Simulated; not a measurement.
Nudged elastic band, with input and output: BSiNH$_{7}$ClO$_{2}$ (part 1 of 2)

BSiNH$_{7}$ClO$_{2}$, computed with RKS PBE/def2-SVP.

It belongs to a series of runs on one base structure; here: band between the two ends.

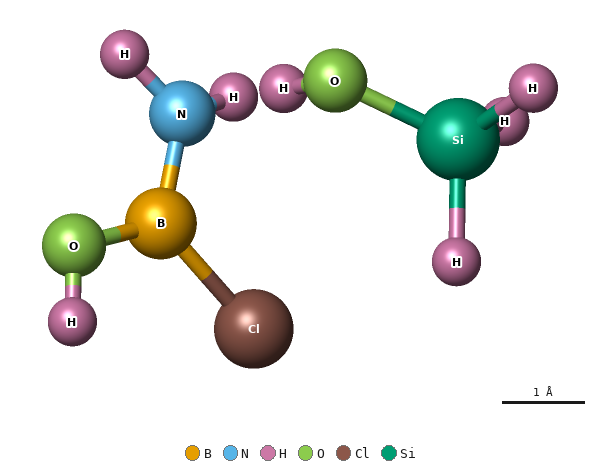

The starting structure (ball-and-stick view, seen at a tilt). Bond lengths as drawn: B–Cl 1.79 Å, B–N 1.42 Å, B–O 1.36 Å, H–N 1.02 Å, H–O 0.97 to 0.99 Å, H–Si 1.50 to 1.51 Å and O–Si 1.68 Å.

Summary

| quantity | value |
| --- | --- |
| outcome | converged |
| highest image above the start | 0.555 eV |
| highest image above the end | 1.091 eV |
| hardware | 4 threads of Intel Xeon (Granite Rapids), 32 GiB of memory available, shared host |
| wall time | 4.1 min (CPU time 15 min) |
| peak memory | 0.2 GiB |

Whether the highest image is a saddle point, and of what order, was not checked.

The input
```yaml
crystal:
  periodic: [false, false, false]
  atoms:
    - { symbol: B, position_ang: [0.193836, -0.670287, 0.409165] }
    - { symbol: "N", position_ang: [0.16387, -0.108023, 1.71722] }
    - { symbol: H, position_ang: [-0.63248, -0.258423, 2.33682] }
    - { symbol: H, position_ang: [1.041138, 0.076428, 2.209069] }
    - { symbol: O, position_ang: [1.369395, -0.732084, -0.276394] }
    - { symbol: H, position_ang: [1.249793, -1.044128, -1.190119] }
    - { symbol: Cl, position_ang: [-1.350101, -1.213805, -0.323387] }
    - { symbol: O, position_ang: [-0.55006, 2.531232, 0.664254] }
    - { symbol: Si, position_ang: [-2.144517, 2.696129, 0.177586] }
    - { symbol: H, position_ang: [-2.426324, 2.053391, -1.158998] }
    - { symbol: H, position_ang: [-3.112426, 2.104145, 1.178444] }
    - { symbol: H, position_ang: [-2.412238, 4.168714, 0.052531] }
    - { symbol: H, position_ang: [-0.301987, 1.658914, 1.05521] }
basis:
  gaussian: { orbitals: def2-SVP }
hamiltonian:
  xc: pbe
neb:
  order_check: false
  images: 7
  f_tol: 0.05
  max_iterations: 60
  final_atoms:
    - { symbol: B, position_ang: [-0.15545634, 0.30041861, 0.31411325] }
    - { symbol: "N", position_ang: [0.24447528, 0.13957671, 1.91668855] }
    - { symbol: H, position_ang: [-0.59557046, 0.20900504, 2.50750621] }
    - { symbol: H, position_ang: [0.68035201, -0.7807667, 2.0727102] }
    - { symbol: O, position_ang: [1.02527419, -0.11939768, -0.33452382] }
    - { symbol: H, position_ang: [0.99623269, 0.1296499, -1.27327538] }
    - { symbol: Cl, position_ang: [-1.64068758, -0.92409778, 0.16775095] }
    - { symbol: O, position_ang: [-0.57180419, 1.64652694, 0.11814625] }
    - { symbol: Si, position_ang: [-2.10843816, 2.26627817, -0.14906512] }
    - { symbol: H, position_ang: [-2.72211008, 1.78784453, -1.43512171] }
    - { symbol: H, position_ang: [-3.04658139, 1.97042347, 0.99441769] }
    - { symbol: H, position_ang: [-1.93240593, 3.75854753, -0.22732638] }
    - { symbol: H, position_ang: [0.91461897, 0.87819428, 2.17938033] }
  initial_path:
    images:
      - { positions_ang: [[0.193836, -0.670287, 0.409165], [0.16387, -0.108023, 1.71722], [-0.63248, -0.258423, 2.33682], [1.041138, 0.076428, 2.209069], [1.369395, -0.732084, -0.276394], [1.249793, -1.044128, -1.190119], [-1.350101, -1.213805, -0.323387], [-0.55006, 2.531232, 0.664254], [-2.144517, 2.696129, 0.177586], [-2.426324, 2.053391, -1.158998], [-3.112426, 2.104145, 1.178444], [-2.412238, 4.168714, 0.052531], [-0.301987, 1.658914, 1.05521]] }
      - { positions_ang: [[0.14461656, -0.50350257, 0.30718383], [0.12881318, -0.07583944, 1.76314077], [-0.68546656, -0.25587852, 2.36425728], [1.00750322, 0.13306581, 2.26056398], [1.32905136, -0.55055408, -0.3875108], [1.31496638, -1.02265608, -1.10960837], [-1.41925653, -0.91605225, -0.46900781], [-0.53775098, 2.2848293, 0.6302093], [-2.10642453, 2.58301745, 0.18183812], [-2.52988382, 1.85883174, -0.9926858], [-2.99206952, 2.24016961, 1.24470999], [-2.25985837, 3.98026961, -0.12463319], [-0.30634138, 1.50650245, 1.1829437]] }
      - { positions_ang: [[0.09539712, -0.33671815, 0.20520266], [0.09375637, -0.04365588, 1.80906154], [-0.73845313, -0.25333405, 2.39169456], [0.97386843, 0.18970361, 2.31205896], [1.28870772, -0.36902416, -0.49862761], [1.38013976, -1.00118417, -1.02909774], [-1.48841206, -0.6182995, -0.61462862], [-0.52544195, 2.03842659, 0.5961646], [-2.06833207, 2.46990591, 0.18609024], [-2.63344363, 1.66427247, -0.8263736], [-2.87171303, 2.37619421, 1.31097598], [-2.10747875, 3.79182521, -0.30179737], [-0.31069577, 1.3540909, 1.3106774]] }
      - { positions_ang: [[0.04617768, -0.16993372, 0.10322149], [0.05869955, -0.01147233, 1.85498232], [-0.79143969, -0.25078957, 2.41913183], [0.94023365, 0.24634142, 2.36355394], [1.24836408, -0.18749425, -0.60974441], [1.44531313, -0.97971225, -0.94858711], [-1.55756759, -0.32054675, -0.76024942], [-0.51313293, 1.79202389, 0.5621199], [-2.0302396, 2.35679436, 0.19034235], [-2.73700345, 1.46971321, -0.6600614], [-2.75135655, 2.51221882, 1.37724197], [-1.95509912, 3.60338082, -0.47896156], [-0.31505015, 1.20167935, 1.4384111]] }
      - { positions_ang: [[-0.00304176, -0.0031493, 0.00124033], [0.02364274, 0.02071123, 1.90090309], [-0.84442626, -0.24824509, 2.44656911], [0.90659887, 0.30297922, 2.41504892], [1.20802044, -0.00596433, -0.72086122], [1.51048651, -0.95824034, -0.86807648], [-1.62672312, -0.022794, -0.90587023], [-0.50082391, 1.54562118, 0.52807519], [-1.99214714, 2.24368282, 0.19459447], [-2.84056327, 1.27515395, -0.49374919], [-2.63100007, 2.64824342, 1.44350795], [-1.8027195, 3.41493642, -0.65612574], [-0.31940454, 1.0492678, 1.5661448]] }
      - { positions_ang: [[-0.04114541, 0.07274268, 0.07945856], [0.07885087, 0.0504276, 1.90484945], [-0.78221231, -0.13393256, 2.46180339], [0.85003715, 0.03204274, 2.32946424], [1.16233387, -0.03432267, -0.62427687], [1.38192306, -0.68626778, -0.9693762], [-1.63021424, -0.24811994, -0.63746494], [-0.51856898, 1.57084762, 0.42559296], [-2.02121989, 2.24933166, 0.10867957], [-2.81094997, 1.40332659, -0.72909232], [-2.7348954, 2.47878843, 1.33123539], [-1.8351411, 3.5008392, -0.5489259], [-0.01089866, 1.00649942, 1.71945368]] }
      - { positions_ang: [[-0.07924905, 0.14863466, 0.15767679], [0.13405901, 0.08014397, 1.90879582], [-0.71999836, -0.01962003, 2.47703766], [0.79347544, -0.23889374, 2.24387956], [1.11664731, -0.06268101, -0.52769252], [1.2533596, -0.41429522, -1.07067593], [-1.63370535, -0.47344589, -0.36905964], [-0.53631405, 1.59607406, 0.32311072], [-2.05029265, 2.25498049, 0.02276467], [-2.78133667, 1.53149924, -0.96443545], [-2.83879073, 2.30933345, 1.21896282], [-1.86756271, 3.58674198, -0.44172606], [0.29760722, 0.96373104, 1.87276256]] }
      - { positions_ang: [[-0.1173527, 0.22452664, 0.23589502], [0.18926714, 0.10986034, 1.91274218], [-0.65778441, 0.0946925, 2.49227193], [0.73691373, -0.50983022, 2.15829488], [1.07096075, -0.09103935, -0.43110817], [1.12479615, -0.14232266, -1.17197565], [-1.63719646, -0.69877184, -0.10065435], [-0.55405912, 1.6213005, 0.22062849], [-2.0793654, 2.26062933, -0.06315022], [-2.75172338, 1.65967188, -1.19977858], [-2.94268606, 2.13987846, 1.10669025], [-1.89998432, 3.67264475, -0.33452622], [0.60611309, 0.92096266, 2.02607144]] }
      - { positions_ang: [[-0.15545634, 0.30041861, 0.31411325], [0.24447528, 0.13957671, 1.91668855], [-0.59557046, 0.20900504, 2.50750621], [0.68035201, -0.7807667, 2.0727102], [1.02527419, -0.11939768, -0.33452382], [0.99623269, 0.1296499, -1.27327538], [-1.64068758, -0.92409778, 0.16775095], [-0.57180419, 1.64652694, 0.11814625], [-2.10843816, 2.26627817, -0.14906512], [-2.72211008, 1.78784453, -1.43512171], [-3.04658139, 1.97042347, 0.99441769], [-1.93240593, 3.75854753, -0.22732638], [0.91461897, 0.87819428, 2.17938033]] }
```

Command:
```bash
dft run input.yaml --threads 4 --pin off --max-ram 5120MiB --backend cpu --events-out ev --progress --plain --runs-dir out
```

What the program printed
```
Engine: dft, x86_64-unknown-linux-gnu
Functional definition: PBE
  parameter kappa = 0.804
  parameter beta = 0.06672455060314922
  exchange = pbe_x(kappa = kappa, mu = beta*pi^2/3)
  correlation = pbe_c(beta = beta)
1409 factors; their error is unknown
mean field evaluation 1: about -26737.4877 eV, gradient 8.8e1 eV
mean field evaluation 2: about -26683.4669 eV, gradient 1.8e2 eV
mean field evaluation 4: about -26751.1520 eV, gradient 1.7e1 eV
mean field evaluation 8: about -26751.6602 eV, gradient 2.8e-1 eV
mean field evaluation 16: about -26751.5869 eV, gradient 1.5e-3 eV
mean field -26751.58685928 eV, -983.1026842017 hartree, gradient 7.2e-5 eV, S^2 0.000000; 0 other end points of the search recorded, 0 dependent functions left out
the calculation of the forces begins
reference -26751.58689972 eV, -983.1026856877 hartree; 33, 33 occupied and 94, 94 virtual orbitals, 1409 factors
1409 factors; their error is unknown
mean field evaluation 32: about -26752.1223 eV, gradient 2.6e-3 eV
mean field -26752.12234878 eV, -983.1223630778 hartree, gradient 3.2e-5 eV, S^2 0.000000; 0 other end points of the search recorded, 0 dependent functions left out
[... from here on the field's lines of each further geometry are left out, up to the last ...]
NEB iter   1: max|band force component| = 4.414e1 eV/Å  barrier→ = 8.9465 eV  barrier← = 9.4820 eV  Δτ_max = 0.1989 Å  (260 SCF iters)
NEB iter   2: max|band force component| = 3.215e0 eV/Å  barrier→ = 2.5619 eV  barrier← = 3.0973 eV  Δτ_max = 0.2000 Å  (241 SCF iters)
NEB iter   3: max|band force component| = 1.770e0 eV/Å  barrier→ = 1.3876 eV  barrier← = 1.9231 eV  Δτ_max = 0.2000 Å  (221 SCF iters)
NEB iter   4: max|band force component| = 7.055e0 eV/Å  barrier→ = 0.8773 eV  barrier← = 1.4128 eV  Δτ_max = 0.1013 Å  (225 SCF iters)
NEB iter   5: max|band force component| = 1.368e0 eV/Å  barrier→ = 0.7468 eV  barrier← = 1.2823 eV  Δτ_max = 0.1996 Å  (216 SCF iters)
NEB iter   6: max|band force component| = 1.227e0 eV/Å  barrier→ = 0.7402 eV  barrier← = 1.2757 eV  Δτ_max = 0.1949 Å  (208 SCF iters)
NEB iter   7: max|band force component| = 1.298e0 eV/Å  barrier→ = 0.6685 eV  barrier← = 1.2040 eV  Δτ_max = 0.1001 Å  (221 SCF iters)
NEB iter   8: max|band force component| = 5.878e-1 eV/Å  barrier→ = 0.5556 eV  barrier← = 1.0911 eV  Δτ_max = 0.1914 Å  (210 SCF iters)
NEB iter   9: max|band force component| = 1.065e0 eV/Å  barrier→ = 0.4749 eV  barrier← = 1.0104 eV  Δτ_max = 0.1003 Å  (219 SCF iters)
NEB iter  10: max|band force component| = 5.426e-1 eV/Å  barrier→ = 0.3638 eV  barrier← = 0.8993 eV  Δτ_max = 0.2000 Å  (209 SCF iters)
NEB iter  11: max|band force component| = 9.245e-1 eV/Å  barrier→ = 0.5265 eV  barrier← = 1.0620 eV  Δτ_max = 0.1003 Å  (223 SCF iters)
NEB iter  12: max|band force component| = 7.150e-1 eV/Å  barrier→ = 0.6689 eV  barrier← = 1.2044 eV  Δτ_max = 0.1001 Å  (210 SCF iters)
NEB iter  13: max|band force component| = 6.795e-1 eV/Å  barrier→ = 0.7151 eV  barrier← = 1.2506 eV  Δτ_max = 0.1007 Å  (209 SCF iters)
NEB iter  14: max|band force component| = 5.455e-1 eV/Å  barrier→ = 0.6972 eV  barrier← = 1.2327 eV  Δτ_max = 0.0996 Å  (209 SCF iters)
NEB iter  15: max|band force component| = 5.559e-1 eV/Å  barrier→ = 0.6571 eV  barrier← = 1.1926 eV  Δτ_max = 0.0503 Å  (207 SCF iters)
NEB iter  16: max|band force component| = 5.499e-1 eV/Å  barrier→ = 0.6146 eV  barrier← = 1.1501 eV  Δτ_max = 0.0502 Å  (205 SCF iters)
NEB iter  17: max|band force component| = 3.591e-1 eV/Å  barrier→ = 0.5784 eV  barrier← = 1.1139 eV  CI = image 4  Δτ_max = 0.1006 Å  (212 SCF iters)
NEB iter  18: max|band force component| = 5.834e-1 eV/Å  barrier→ = 0.5752 eV  barrier← = 1.1107 eV  CI = image 4  Δτ_max = 0.0999 Å  (209 SCF iters)
NEB iter  19: max|band force component| = 5.707e-1 eV/Å  barrier→ = 0.6259 eV  barrier← = 1.1614 eV  CI = image 4  Δτ_max = 0.0634 Å  (207 SCF iters)
NEB iter  20: max|band force component| = 1.851e-1 eV/Å  barrier→ = 0.6156 eV  barrier← = 1.1511 eV  CI = image 4  Δτ_max = 0.1001 Å  (205 SCF iters)
NEB iter  21: max|band force component| = 1.184e-1 eV/Å  barrier→ = 0.6115 eV  barrier← = 1.1470 eV  CI = image 4  Δτ_max = 0.0882 Å  (200 SCF iters)
NEB iter  22: max|band force component| = 7.499e-2 eV/Å  barrier→ = 0.6101 eV  barrier← = 1.1456 eV  CI = image 4  Δτ_max = 0.0645 Å  (201 SCF iters)
NEB iter  23: max|band force component| = 5.125e-2 eV/Å  barrier→ = 0.6085 eV  barrier← = 1.1440 eV  CI = image 4  Δτ_max = 0.0313 Å  (211 SCF iters)
NEB iter  24: max|band force component| = 4.376e-2 eV/Å  barrier→ = 0.6078 eV  barrier← = 1.1433 eV  CI = image 4  Δτ_max = 0.0374 Å  (206 SCF iters)
NEB iter  25: max|band force component| = 4.415e-2 eV/Å  barrier→ = 0.6069 eV  barrier← = 1.1424 eV  CI = image 4  Δτ_max = 0.0474 Å  (31 SCF iters)
NEB iter  26: max|band force component| = 5.876e-2 eV/Å  barrier→ = 0.6059 eV  barrier← = 1.1414 eV  CI = image 4  Δτ_max = 0.0237 Å  (31 SCF iters)
NEB iter  27: max|band force component| = 7.453e-2 eV/Å  barrier→ = 0.6053 eV  barrier← = 1.1408 eV  CI = image 4  Δτ_max = 0.0474 Å  (211 SCF iters)
NEB iter  28: max|band force component| = 9.155e-2 eV/Å  barrier→ = 0.6041 eV  barrier← = 1.1396 eV  CI = image 4  Δτ_max = 0.0945 Å  (209 SCF iters)
NEB iter  29: max|band force component| = 7.822e-2 eV/Å  barrier→ = 0.6023 eV  barrier← = 1.1378 eV  CI = image 4  Δτ_max = 0.0949 Å  (209 SCF iters)
NEB iter  30: max|band force component| = 8.309e-2 eV/Å  barrier→ = 0.5995 eV  barrier← = 1.1349 eV  CI = image 4  Δτ_max = 0.0952 Å  (209 SCF iters)
NEB iter  31: max|band force component| = 1.606e-1 eV/Å  barrier→ = 0.5957 eV  barrier← = 1.1312 eV  CI = image 4  Δτ_max = 0.0475 Å  (208 SCF iters)
NEB iter  32: max|band force component| = 5.398e-2 eV/Å  barrier→ = 0.5935 eV  barrier← = 1.1290 eV  CI = image 4  Δτ_max = 0.0951 Å  (207 SCF iters)
NEB iter  33: max|band force component| = 8.264e-2 eV/Å  barrier→ = 0.5886 eV  barrier← = 1.1241 eV  CI = image 4  Δτ_max = 0.0475 Å  (206 SCF iters)
NEB iter  34: max|band force component| = 7.819e-2 eV/Å  barrier→ = 0.5858 eV  barrier← = 1.1213 eV  CI = image 4  Δτ_max = 0.0475 Å  (207 SCF iters)
NEB iter  35: max|band force component| = 8.476e-2 eV/Å  barrier→ = 0.5830 eV  barrier← = 1.1185 eV  CI = image 4  Δτ_max = 0.0237 Å  (208 SCF iters)
NEB iter  36: max|band force component| = 8.754e-2 eV/Å  barrier→ = 0.5815 eV  barrier← = 1.1170 eV  CI = image 4  Δτ_max = 0.0237 Å  (209 SCF iters)
NEB iter  37: max|band force component| = 8.992e-2 eV/Å  barrier→ = 0.5799 eV  barrier← = 1.1154 eV  CI = image 4  Δτ_max = 0.0475 Å  (208 SCF iters)
NEB iter  38: max|band force component| = 9.420e-2 eV/Å  barrier→ = 0.5768 eV  barrier← = 1.1123 eV  CI = image 4  Δτ_max = 0.0475 Å  (208 SCF iters)
NEB iter  39: max|band force component| = 9.732e-2 eV/Å  barrier→ = 0.5736 eV  barrier← = 1.1091 eV  CI = image 4  Δτ_max = 0.0475 Å  (206 SCF iters)
NEB iter  40: max|band force component| = 1.466e-1 eV/Å  barrier→ = 0.5704 eV  barrier← = 1.1059 eV  CI = image 4  Δτ_max = 0.0237 Å  (208 SCF iters)
```
